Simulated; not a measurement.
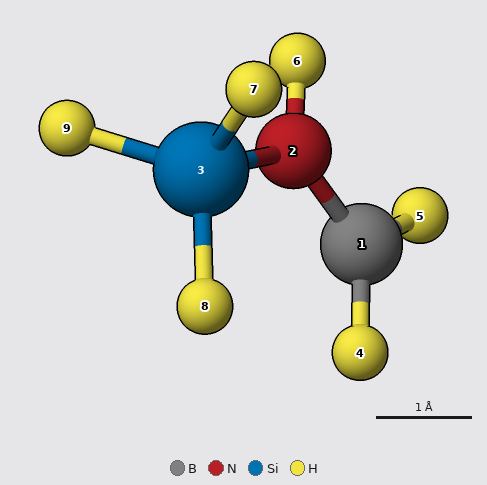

**Figure 1.** The input geometry (ball-and-stick view, seen at a tilt; atoms are numbered from 1 in the order of the input). Bond lengths as drawn: B–H 1.21 Å, B–N 1.40 Å, H–N 1.02 Å, H–Si 1.49 to 1.50 Å and N–Si 1.78 Å.

**BSiNH₆: nudged elastic band**

The run: nudged elastic band of BSiNH₆. Method and program: RKS B3LYP/cc-pVDZ.

One setting was made poor on purpose. It belongs to a series of runs on one base structure; here: band between the two ends. Figures and captions count atoms from 1; the log counts them from 0 in places.

Output:
```
Engine: dft, x86_64-unknown-linux-gnu
Functional definition: B3LYP
  parameter a0 = 0.2
  parameter ax = 0.72
  parameter ac = 0.81
  exchange = (1 - a0 - ax)*slater_x + ax*b88_x + a0*exact_x
  correlation = (1 - ac)*vwn_rpa_c + ac*lyp_c
827 factors; integrals over basis functions are off by at most 3.9e-4 eV
mean field evaluation 1: about -10138.3930 eV, gradient 4.9e1 eV
mean field evaluation 2: about -10129.3144 eV, gradient 7.8e1 eV
mean field evaluation 4: about -10143.4774 eV, gradient 2.7e0 eV
mean field evaluation 8: about -10143.4985 eV, gradient 3.4e-2 eV
mean field -10143.49852255 eV, -372.7666951936 hartree, gradient 3.7e-5 eV, S^2 0.000000; 0 other end points of the search recorded, 0 dependent functions left out
the calculation of the forces begins
reference -10143.49878671 eV, -372.7667049012 hartree; 16, 16 occupied and 60, 60 virtual orbitals, 827 factors
827 factors; integrals over basis functions are off by at most 1.0e-3 eV
mean field evaluation 16: about -10131.0083 eV, gradient 7.2e1 eV
mean field -10143.12447301 eV, -372.7529491265 hartree, gradient 1.8e-5 eV, S^2 0.000000; 0 other end points of the search recorded, 0 dependent functions left out
[... from here on the field's lines of each further geometry are left out, up to the last ...]
NEB iter   1: max|band force component| = 4.806e0 eV/Å  barrier→ = 4.6699 eV  barrier← = 4.2958 eV  Δτ_max = 0.1975 Å  (70 SCF iters)
NEB iter   2: max|band force component| = 3.325e0 eV/Å  barrier→ = 4.7777 eV  barrier← = 4.4037 eV  Δτ_max = 0.2000 Å  (27 SCF iters)
NEB iter   3: max|band force component| = 3.533e0 eV/Å  barrier→ = 4.5943 eV  barrier← = 4.2202 eV  Δτ_max = 0.2000 Å  (28 SCF iters)
NEB iter   4: max|band force component| = 4.390e0 eV/Å  barrier→ = 4.5476 eV  barrier← = 4.1736 eV  Δτ_max = 0.2000 Å  (28 SCF iters)
NEB iter   5: max|band force component| = 2.302e0 eV/Å  barrier→ = 3.9353 eV  barrier← = 3.5613 eV  Δτ_max = 0.1941 Å  (28 SCF iters)
NEB iter   6: max|band force component| = 1.180e0 eV/Å  barrier→ = 3.4695 eV  barrier← = 3.0955 eV  Δτ_max = 0.1924 Å  (27 SCF iters)
NEB iter   7: max|band force component| = 1.019e0 eV/Å  barrier→ = 3.1208 eV  barrier← = 2.7468 eV  Δτ_max = 0.1992 Å  (27 SCF iters)
NEB iter   8: max|band force component| = 8.879e-1 eV/Å  barrier→ = 2.9296 eV  barrier← = 2.5556 eV  Δτ_max = 0.2000 Å  (26 SCF iters)
NEB iter   9: max|band force component| = 1.288e0 eV/Å  barrier→ = 2.8243 eV  barrier← = 2.4502 eV  Δτ_max = 0.1009 Å  (27 SCF iters)
NEB iter  10: max|band force component| = 8.062e-1 eV/Å  barrier→ = 2.7236 eV  barrier← = 2.3495 eV  Δτ_max = 0.0986 Å  (27 SCF iters)
NEB iter  11: max|band force component| = 1.208e0 eV/Å  barrier→ = 2.5759 eV  barrier← = 2.2018 eV  CI = image 1  Δτ_max = 0.1980 Å  (27 SCF iters)
NEB iter  12: max|band force component| = 1.773e0 eV/Å  barrier→ = 3.4227 eV  barrier← = 3.0486 eV  CI = image 1  Δτ_max = 0.0995 Å  (28 SCF iters)
NEB iter  13: max|band force component| = 2.070e0 eV/Å  barrier→ = 3.4599 eV  barrier← = 3.0858 eV  CI = image 1  Δτ_max = 0.2000 Å  (24 SCF iters)
NEB iter  14: max|band force component| = 2.712e0 eV/Å  barrier→ = 3.5073 eV  barrier← = 3.1333 eV  CI = image 1  Δτ_max = 0.2000 Å  (26 SCF iters)
NEB iter  15: max|band force component| = 3.911e0 eV/Å  barrier→ = 3.6399 eV  barrier← = 3.2658 eV  CI = image 1  Δτ_max = 0.1970 Å  (28 SCF iters)
NEB iter  16: max|band force component| = 5.049e0 eV/Å  barrier→ = 3.9661 eV  barrier← = 3.5921 eV  CI = image 1  Δτ_max = 0.1977 Å  (28 SCF iters)
NEB iter  17: max|band force component| = 3.310e0 eV/Å  barrier→ = 4.2600 eV  barrier← = 3.8859 eV  CI = image 1  Δτ_max = 0.2000 Å  (28 SCF iters)
NEB iter  18: max|band force component| = 2.682e0 eV/Å  barrier→ = 4.8935 eV  barrier← = 4.5195 eV  CI = image 1  Δτ_max = 0.1973 Å  (28 SCF iters)
NEB iter  19: max|band force component| = 1.681e0 eV/Å  barrier→ = 5.1105 eV  barrier← = 4.7364 eV  CI = image 1  Δτ_max = 0.1988 Å  (29 SCF iters)
NEB iter  20: max|band force component| = 7.613e-1 eV/Å  barrier→ = 4.9851 eV  barrier← = 4.6111 eV  CI = image 1  Δτ_max = 0.1987 Å  (28 SCF iters)
NEB iter  21: max|band force component| = 7.251e-1 eV/Å  barrier→ = 4.9112 eV  barrier← = 4.5372 eV  CI = image 1  Δτ_max = 0.0888 Å  (27 SCF iters)
NEB iter  22: max|band force component| = 8.413e-1 eV/Å  barrier→ = 4.8982 eV  barrier← = 4.5242 eV  CI = image 1  Δτ_max = 0.0244 Å  (29 SCF iters)
NEB iter  23: max|band force component| = 2.118e-1 eV/Å  barrier→ = 4.8772 eV  barrier← = 4.5031 eV  CI = image 1  Δτ_max = 0.0262 Å  (24 SCF iters)
NEB iter  24: max|band force component| = 1.017e-1 eV/Å  barrier→ = 4.8722 eV  barrier← = 4.4981 eV  CI = image 1  Δτ_max = 0.0429 Å  (24 SCF iters)
NEB iter  25: max|band force component| = 1.040e-1 eV/Å  barrier→ = 4.8671 eV  barrier← = 4.4930 eV  CI = image 1  Δτ_max = 0.0214 Å  (25 SCF iters)
NEB iter  26: max|band force component| = 1.448e-1 eV/Å  barrier→ = 4.8655 eV  barrier← = 4.4915 eV  CI = image 1  Δτ_max = 0.0213 Å  (24 SCF iters)
NEB iter  27: max|band force component| = 1.603e-1 eV/Å  barrier→ = 4.8657 eV  barrier← = 4.4916 eV  CI = image 1  Δτ_max = 0.0213 Å  (25 SCF iters)
NEB iter  28: max|band force component| = 8.337e-2 eV/Å  barrier→ = 4.8673 eV  barrier← = 4.4933 eV  CI = image 1  Δτ_max = 0.0124 Å  (24 SCF iters)
NEB iter  29: max|band force component| = 7.670e-2 eV/Å  barrier→ = 4.8668 eV  barrier← = 4.4928 eV  CI = image 1  Δτ_max = 0.0165 Å  (24 SCF iters)
NEB iter  30: max|band force component| = 2.265e-1 eV/Å  barrier→ = 4.8675 eV  barrier← = 4.4935 eV  CI = image 1  Δτ_max = 0.0082 Å  (24 SCF iters)
NEB iter  31: max|band force component| = 7.760e-2 eV/Å  barrier→ = 4.8665 eV  barrier← = 4.4924 eV  CI = image 1  Δτ_max = 0.0060 Å  (24 SCF iters)
the calculation of the forces begins
reference -10138.63250707 eV, -372.5878724230 hartree; 16, 16 occupied and 60, 60 virtual orbitals, 827 factors
827 factors; integrals over basis functions are off by at most 9.4e-4 eV
mean field -10138.63225007 eV, -372.5878629783 hartree, gradient 1.8e-5 eV, S^2 0.000000; 1 other end points of the search recorded, 0 dependent functions left out
the calculation of the forces begins
reference -10138.63250707 eV, -372.5878724230 hartree; 16, 16 occupied and 60, 60 virtual orbitals, 827 factors
NEB iter  32: max|band force component| = 1.377e-2 eV/Å  barrier→ = 4.8663 eV  barrier← = 4.4922 eV  CI = image 1  Δτ_max = 0.0000 Å  (49 SCF iters)
```

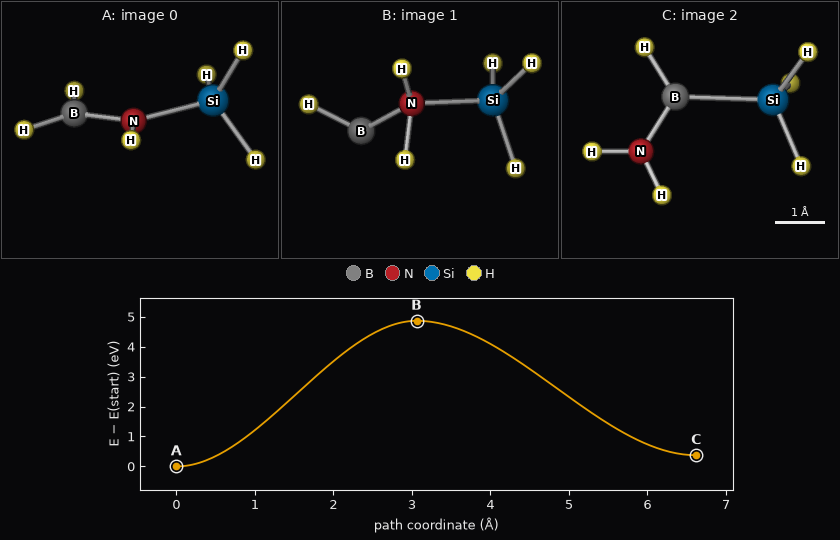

**Figure 2.** Images of the last band (counted from 0; ball-and-stick, seen at a tilt) above the energy along the path; the line is a cubic interpolation that uses the forces. The highest image is number 1, 4.866 eV above the start and 4.492 eV above the end (the climbing image); the end lies 0.374 eV above the start. The path is 6.62 Å long. The band converged in 32 iterations.

```
Total energy: -10138.63250707 eV, -372.5878724230 hartree
Atom 0 at    -1.131360     0.374093    -1.167769 Å, force    -0.008315     0.002022    -0.008393 eV/Å
Atom 1 at    -0.103786     0.689097    -0.077297 Å, force     0.008163    -0.011424     0.014410 eV/Å
Atom 2 at     0.621257    -0.853611     0.606860 Å, force     0.003981     0.003132    -0.002122 eV/Å
Atom 3 at    -1.198970     0.579473     0.314895 Å, force    -0.000200     0.001949    -0.002641 eV/Å
Atom 4 at    -1.099985     1.214827    -2.047515 Å, force     0.000689    -0.000840     0.001053 eV/Å
Atom 5 at     0.505665     1.542932    -0.056562 Å, force    -0.000567     0.003975    -0.002815 eV/Å
Atom 6 at     1.727725    -0.338341     1.477125 Å, force    -0.002339     0.001114     0.001639 eV/Å
Atom 7 at     1.209454    -1.717737    -0.450230 Å, force    -0.001223    -0.000719    -0.002248 eV/Å
Atom 8 at    -0.441600    -1.536933     1.383492 Å, force    -0.000189     0.000790     0.001117 eV/Å
Dipole moment:     0.577221     0.266180     0.433812 e Å
this run last wrote the band of iteration 32 to [file]
```

The last band as extended XYZ (Å, eV, eV/Å):
```
9
Properties=species:S:1:pos:R:3:forces:R:3 image=0 energy=-10143.49852
B    -0.7890    0.8177   -1.0923   -0.0079  -0.0115   0.0056
N     0.0923    0.6434   -0.0131    0.0049   0.0156  -0.0026
Si    0.5492   -0.8779    0.7875    0.0056  -0.0164   0.0082
H    -1.3317   -0.1486   -1.5717    0.0074   0.0139   0.0034
H    -0.9906    1.9289   -1.5203    0.0021  -0.0012  -0.0025
H     0.5265    1.4880    0.3584   -0.0078  -0.0175  -0.0061
H     2.0243   -1.1052    0.6640   -0.0131   0.0073   0.0054
H    -0.2027   -1.9802    0.1258    0.0022   0.0088   0.0031
H     0.2102   -0.8122    2.2447    0.0066   0.0009  -0.0145
9
Properties=species:S:1:pos:R:3:forces:R:3 image=1 energy=-10138.63225
B    -1.1314    0.3741   -1.1678   -0.0083   0.0020  -0.0084
N    -0.1038    0.6891   -0.0773    0.0082  -0.0114   0.0144
Si    0.6213   -0.8536    0.6069    0.0040   0.0031  -0.0021
H    -1.1990    0.5795    0.3149   -0.0002   0.0019  -0.0026
H    -1.1000    1.2148   -2.0475    0.0007  -0.0008   0.0011
H     0.5057    1.5429   -0.0566   -0.0006   0.0040  -0.0028
H     1.7277   -0.3383    1.4771   -0.0023   0.0011   0.0016
H     1.2095   -1.7177   -0.4502   -0.0012  -0.0007  -0.0022
H    -0.4416   -1.5369    1.3835   -0.0002   0.0008   0.0011
9
Properties=species:S:1:pos:R:3:forces:R:3 image=2 energy=-10143.12447
B     0.0148    0.4241   -0.6886    0.0036   0.0003   0.0044
N    -0.8173    1.4062   -0.1631    0.0019   0.0004  -0.0117
Si    0.5824   -1.1792    0.4196   -0.0010   0.0022   0.0001
H    -1.1855    1.3875    0.7820   -0.0019  -0.0019   0.0038
H     0.3881    0.5619   -1.8301   -0.0016  -0.0023   0.0001
H    -1.1202    2.2191   -0.6906   -0.0005   0.0017   0.0044
H     2.0759   -1.2476    0.5622   -0.0002   0.0007  -0.0007
H     0.1472   -2.4679   -0.2170   -0.0003  -0.0007  -0.0002
H     0.0032   -1.1503    1.8086    0.0001  -0.0003  -0.0003
```

The run was set up as follows.

Input:
```yaml
crystal:
  periodic: [false, false, false]
  atoms:
    - { symbol: B, position_ang: [-0.789033, 0.817736, -1.092291] }
    - { symbol: "N", position_ang: [0.09229, 0.643388, -0.013052] }
    - { symbol: Si, position_ang: [0.549212, -0.877936, 0.787494] }
    - { symbol: H, position_ang: [-1.33166, -0.148649, -1.571706] }
    - { symbol: H, position_ang: [-0.99063, 1.928869, -1.520345] }
    - { symbol: H, position_ang: [0.526476, 1.488008, 0.358401] }
    - { symbol: H, position_ang: [2.024314, -1.105239, 0.663977] }
    - { symbol: H, position_ang: [-0.202719, -1.980172, 0.125814] }
    - { symbol: H, position_ang: [0.21015, -0.812204, 2.244708] }
basis:
  gaussian: { orbitals: cc-pVDZ }
hamiltonian:
  xc: b3lyp
neb:
  order_check: false
  images: 1
  f_tol: 0.05
  max_iterations: 60
  climbing: true
  final_atoms:
    - { symbol: B, position_ang: [0.01478096, 0.42411794, -0.68862002] }
    - { symbol: "N", position_ang: [-0.81730164, 1.40621524, -0.16313072] }
    - { symbol: Si, position_ang: [0.58236455, -1.17919908, 0.41959844] }
    - { symbol: H, position_ang: [-1.1855373, 1.38751524, 0.78195396] }
    - { symbol: H, position_ang: [0.38805537, 0.56186948, -1.8300737] }
    - { symbol: H, position_ang: [-1.12018198, 2.21914226, -0.69057917] }
    - { symbol: H, position_ang: [2.07586951, -1.24761836, 0.56220722] }
    - { symbol: H, position_ang: [0.14718655, -2.4679099, -0.21697869] }
    - { symbol: H, position_ang: [0.00316397, -1.15033182, 1.80862268] }
  initial_path:
    images:
      - { positions_ang: [[-0.789033, 0.817736, -1.092291], [0.09229, 0.643388, -0.013052], [0.549212, -0.877936, 0.787494], [-1.33166, -0.148649, -1.571706], [-0.99063, 1.928869, -1.520345], [0.526476, 1.488008, 0.358401], [2.024314, -1.105239, 0.663977], [-0.202719, -1.980172, 0.125814], [0.21015, -0.812204, 2.244708]] }
      - { positions_ang: [[-0.4476868, 0.66956498, -1.31197986], [-0.54415879, 0.59936279, 0.1862098], [0.39667969, -0.83120218, 0.63417834], [-1.40896221, 0.05422714, -0.64886429], [0.00307704, 1.64688729, -1.86345495], [-0.04770033, 1.45384144, 0.57265312], [1.83171143, -0.68073808, 0.17093267], [-0.13820342, -2.02543324, 0.08191055], [0.44364338, -0.93270913, 2.16141462]] }
      - { positions_ang: [[0.01478096, 0.42411794, -0.68862002], [-0.81730164, 1.40621524, -0.16313072], [0.58236455, -1.17919908, 0.41959844], [-1.1855373, 1.38751524, 0.78195396], [0.38805537, 0.56186948, -1.8300737], [-1.12018198, 2.21914226, -0.69057917], [2.07586951, -1.24761836, 0.56220722], [0.14718655, -2.4679099, -0.21697869], [0.00316397, -1.15033182, 1.80862268]] }
```

Launched with:
```bash
dft run input.yaml --threads 1 --pin off --max-ram 2048MiB --backend cpu --events-out ev --progress --plain --runs-dir out
```

Summary:

- outcome: converged
- highest image above the start: 4.866 eV
- highest image above the end: 4.492 eV
- hardware: 1 thread of Intel Xeon @ 2.50GHz (Skylake/Cascade Lake), 176 GiB of memory available, shared host
- wall time: 2.1 min
- peak memory: 0.25 GiB

Remarks:

A deliberately poor setting: few images. Whether the highest image is a saddle point, and of what order, was not checked.
